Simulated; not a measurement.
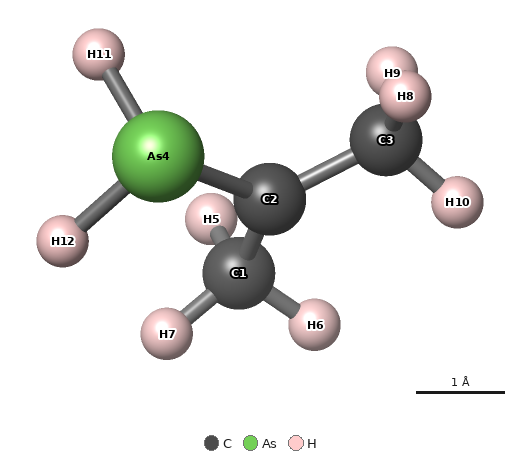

*The structure (ball-and-stick view, seen at a tilt; atoms are numbered from 1 in the order of the input).*

Bond lengths as drawn: As–C 1.95 Å, As–H 1.53 to 1.55 Å, C–C 1.50 Å and C–H 1.10 to 1.11 Å.

**Single-point calculation of C₃H₈As**

C₃H₈As, multiplicity 2, computed with MP2/def2-SVP, UHF.

The geometry was optimised with B3LYP/def2-SVP.

Input:
```yaml
crystal:
  periodic: [false, false, false]
  atoms:
    - {symbol: C, position_ang: [-0.729657, 0.586901, -1.152547]}
    - {symbol: C, position_ang: [0.035969, 0.404818, 0.119753]}
    - {symbol: C, position_ang: [1.527421, 0.532403, 0.077310]}
    - {symbol: As, position_ang: [-0.816547, 0.288530, 1.865275]}
    - {symbol: H, position_ang: [-0.835364, 1.663528, -1.407850]}
    - {symbol: H, position_ang: [-0.209190, 0.116119, -2.007246]}
    - {symbol: H, position_ang: [-1.749172, 0.174779, -1.100757]}
    - {symbol: H, position_ang: [2.009103, 0.260956, 1.029729]}
    - {symbol: H, position_ang: [1.839979, 1.570900, -0.161694]}
    - {symbol: H, position_ang: [1.963250, -0.104868, -0.715853]}
    - {symbol: H, position_ang: [-1.021821, 1.801590, 2.107831]}
    - {symbol: H, position_ang: [-2.247293, 0.137365, 1.340858]}
basis:
  gaussian: {orbitals: def2-SVP}
total_charge: 0
magnetization: {spin_polarized: true, initial_magnetization: 1}
correlation: {method: mp2, frozen_orbitals: {As: 9, C: 1, H: 0}}
```

Command:
```bash
dft run input.yaml --threads 8 --pin off --max-ram 17400MiB --events-out events.jsonl --progress --plain --runs-dir runs
```

What the program printed:
```
Functional definition: HF
  name "HF"
  exchange = exact_x
  correlation = 0
1170 factors; integrals over basis functions are off by at most 1.4e-3 eV
mean field evaluation 1: about -63999.5023 eV, gradient 1.9e1 eV
mean field evaluation 2: about -63999.5681 eV, gradient 1.9e1 eV
mean field evaluation 4: about -64002.3452 eV, gradient 2.9e0 eV
mean field evaluation 8: about -64002.4407 eV, gradient 2.0e-1 eV
mean field evaluation 16: about -63998.0042 eV, gradient 6.6e0 eV
mean field -64002.44195570 eV, -2352.0463594588 hartree, gradient 2.8e-6 eV, S^2 0.772024; 1 other end points of the search recorded, 0 dependent functions left out
12 core orbitals not correlated: weight in the atoms' cores, before any rotation towards them, 1.000 or more for the frozen orbitals, at most 0.000 for the correlated occupied ones
reference -64002.44195570 eV, -2352.0463594588 hartree; 18, 17 occupied and 84, 85 virtual orbitals, 1170 factors
second order -17.57193945 eV of doubles, -0.00000000 eV of singles
Total energy: -64020.01389516 eV, -2352.6921163230 hartree
```

Key numbers:

```json
{"quantity": "outcome", "value": "converged"}
{"quantity": "total energy", "value": "−2352.692116 hartree"}
{"quantity": "SCF energy", "value": "−2352.046359 hartree"}
{"quantity": "MP2 energy", "value": "−2352.692116 hartree"}
{"quantity": "correlation energy", "value": "−0.645757 hartree"}
{"quantity": "basis functions", "value": "114"}
{"quantity": "⟨S²⟩", "value": "0.772"}
{"quantity": "SCF solution under orbital rotations", "value": "stable"}
{"quantity": "hardware", "value": "8 threads of Arm Neoverse V1, 24 GiB of memory available, shared host"}
{"quantity": "wall time", "value": "0.97 s (CPU time 6.1 s)"}
{"quantity": "peak memory", "value": "0.3 GiB"}
```
